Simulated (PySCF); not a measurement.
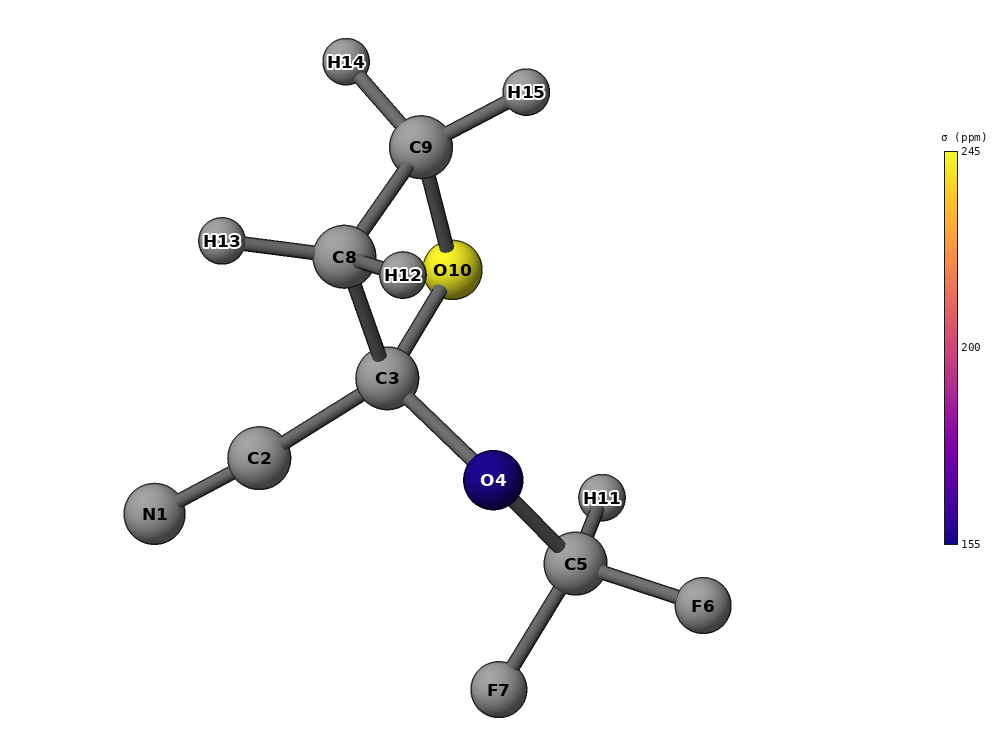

Atoms are coloured by their isotropic NMR shieldings (O only, the others grey). The computed structure is the end point of a PBE0-D3(BJ)/def2-SVP optimisation. No frequency run is at hand to confirm it as a minimum. Method: GIAO PBE0/pcSseg-1 NMR shielding, non-relativistic, IEF-PCM chloroform (PySCF 2.14.0).

List the isotropic NMR shieldings of the O atoms.

```csv
atom,σ (ppm)
O4,157.4
O10,242.9
```

Cost: the PBE0/pcSseg-1 NMR shielding run behind this (15 atoms in its input) took 55 s of wall time on one thread (processor not recorded).
